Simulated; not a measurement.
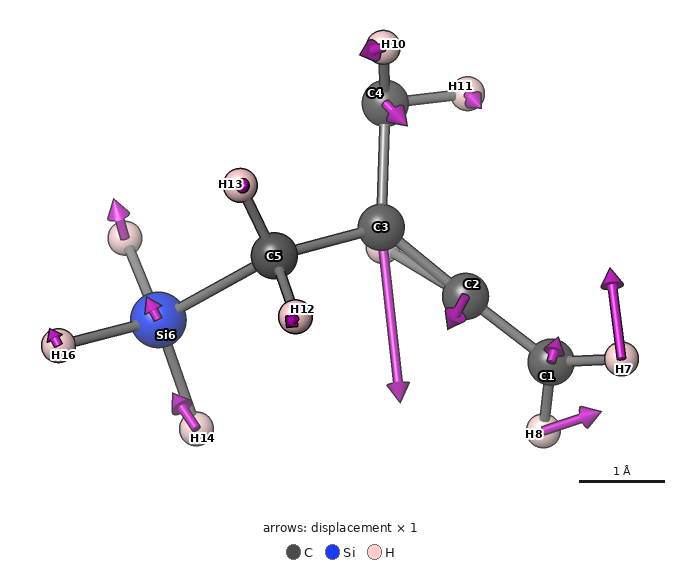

This is a relaxation of C5H10Si. The starting structure is drawn; purple arrows show the displacements, at their true length. The two geometries are superimposed by the best rigid fit.

A ball-and-stick model, seen face on.

The run was meant to prepare an end point of a later path (hydrogen shift) calculation, from a guessed geometry; whether the relaxed structure still is that end point isn't judged here.

Theory: RHF/def2-SVP.

Input file:
```yaml
crystal:
  periodic: [false, false, false]
  atoms:
    - { symbol: C, position_ang: [-1.4591, -1.3383, 1.9656] }
    - { symbol: C, position_ang: [-0.6371, -0.9163, 1.0729] }
    - { symbol: C, position_ang: [0.2115, -0.5253, 0.1733] }
    - { symbol: C, position_ang: [0.943, -1.4819, -0.7883] }
    - { symbol: C, position_ang: [0.7362, 0.8989, 0.0976] }
    - { symbol: Si, position_ang: [-0.2252, 2.0505, -1.0305] }
    - { symbol: H, position_ang: [-1.17, -1.8119, 2.8559] }
    - { symbol: H, position_ang: [-2.5245, -1.0806, 1.7977] }
    - { symbol: H, position_ang: [-0.6732, -0.76702, -0.41574] }
    - { symbol: H, position_ang: [1.9507, -1.5564, -0.5913] }
    - { symbol: H, position_ang: [0.4413, -2.4994, -0.6564] }
    - { symbol: H, position_ang: [0.7349, 1.3524, 1.1382] }
    - { symbol: H, position_ang: [1.7392, 0.9375, -0.2043] }
    - { symbol: H, position_ang: [-1.6725, 2.1621, -0.5931] }
    - { symbol: H, position_ang: [-0.1741, 1.5093, -2.4212] }
    - { symbol: H, position_ang: [0.3816, 3.4289, -0.9979] }
basis:
  gaussian: { orbitals: def2-SVP }
hamiltonian:
  xc: hf
relax:
  f_tol: 0.02
  max_steps: 50
```

Run as
```bash
dft run input.yaml --threads 2 --pin off --max-ram 3072MiB --backend cpu --events-out ev --progress --plain --runs-dir out
```

Which element moves most?

Answer. Hydrogen: up to 1.92 Å, against 0.53 Å for carbon.

Describe the change and its energy.

Answer. After 31 geometry steps the energy has fallen by 6.938 eV. The largest force component goes from 6.3 to 0.016 eV/Å. The largest move after the best rigid fit is that of H9, 1.92 Å. By element the largest moves are H 1.92 Å, C 0.53 Å, Si 0.32 Å. Among the contacts that change: C3–H9 1.090 → 2.192 Å, C2–H9 1.497 → 1.087 Å, C3–C4 1.541 → 1.329 Å, C2–C3 1.297 → 1.487 Å. Bonds break, among them: C3–H9 (1.09 → 2.19 Å). Bond angles that change, for instance: C1–C2–C3 178.2° → 125.6°, C3–C4–H11 105.8° → 121.5°, C4–C3–C5 112.8° → 122.2°. Cost: 44 s on 2 threads of AMD EPYC 9R45 96-Core Processor (Zen 5), with other jobs on the host, peak memory 0.38 GiB.

Limits of the set-up: Hartree-Fock leaves out electron correlation.
